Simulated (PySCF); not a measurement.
**AlH$_{5}$O$_{2}$SSi ((OH)2Al-S-SiH3): density, localisation and related maps**

```tsv
atom	x (Å)	y (Å)	z (Å)
Al	-0.7515	0.2769	0.9966
O	-1.9583	0.5135	2.1609
O	0.6469	1.2299	0.9639
S	-0.8694	-1.2417	-0.5495
Si	0.9405	-0.7710	-1.6272
H	-2.7893	0.0417	2.2275
H	0.8679	1.9582	1.5449
H	0.9657	-1.7275	-2.7720
H	0.9191	0.6230	-2.1542
H	2.1529	-0.9797	-0.7866
```

Geometry: PBE0-D3(BJ)/def2-SVP.

Level of theory: CAM-B3LYP/def2-SVPD, SCF density, gas phase in PySCF 2.14.0.

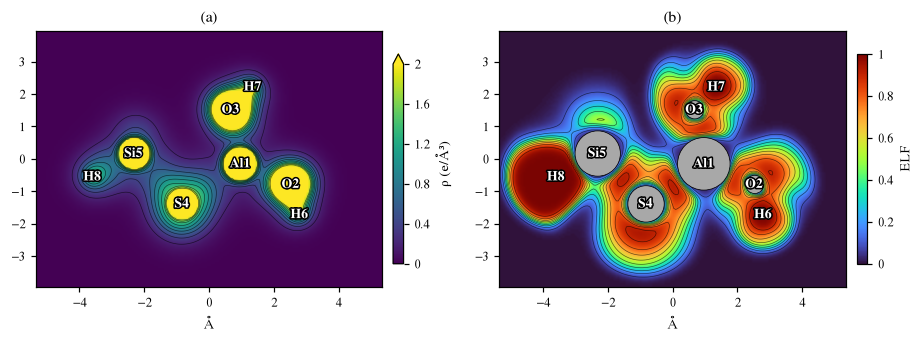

Figure 1. (a) total electron density; (b) electron localisation function on the plane of atoms O3, Al1 and S4. Grey discs cover the atomic cores in the ELF map.

Q: What do the fields say about this system?

A:
- The plane passes through Al, O, S, Si and H nuclei.
- Al–O (1.69 Å): ρ at the midpoint is about 0.86 e/Å³; the ELF peaks at about 0.85 in the valence shell of O, 0.6 Å from its nucleus, and is about 0.40 at the midpoint.
- Si–S (2.16 Å): ρ is about 0.78 e/Å³ halfway; the ELF peaks at about 0.90 between the atoms (a covalent bond).
- Al–S (2.17 Å): the density is about 0.69 e/Å³ at the midpoint; the ELF peaks at about 0.90 in the valence shell of S, 1.0 Å from its nucleus, and is about 0.90 at the midpoint.
- O–H (0.96 Å): ρ is about 3.7 e/Å³ halfway; the ELF climbs to about 1 towards the hydrogen, as it does in any bond to H: an ordinary covalent bond to hydrogen.
- Si–H (1.49 Å): ρ is about 0.78 e/Å³ halfway; the ELF climbs to about 1 towards the hydrogen.
- The ELF also peaks beside S4, O2 and O3, away from the bonds: lone-pair regions.

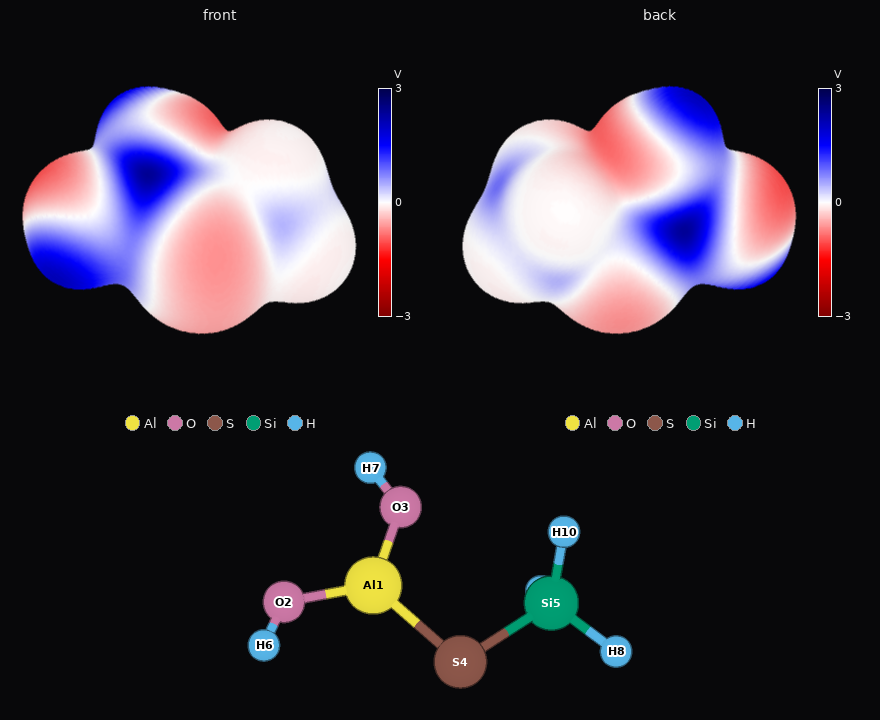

Figure 2. The molecular electrostatic potential painted on the density surface at 0.001 e/bohr³, seen from the front and from behind; the colour scale runs from red (negative) to blue (positive). The bare structure is drawn below in the same view.

Q: Describe the electrostatic potential map.

A: The most negative region (about −1.0 V) lies over O2, the most positive (about +2.2 V) over Al1. O2 is a likely acceptor of a hydrogen bond.

Q: What dipole moment does the calculation give?

A: Its dipole moment is 1.13 D.

Cost: the TDDFT CAM-B3LYP/def2-SVPD run behind this (10 atoms in its input) needed 70 s of wall time on one thread of Intel Xeon Platinum 8488C, with a peak memory of 0.82 GiB. The host was shared, so the time is rough.
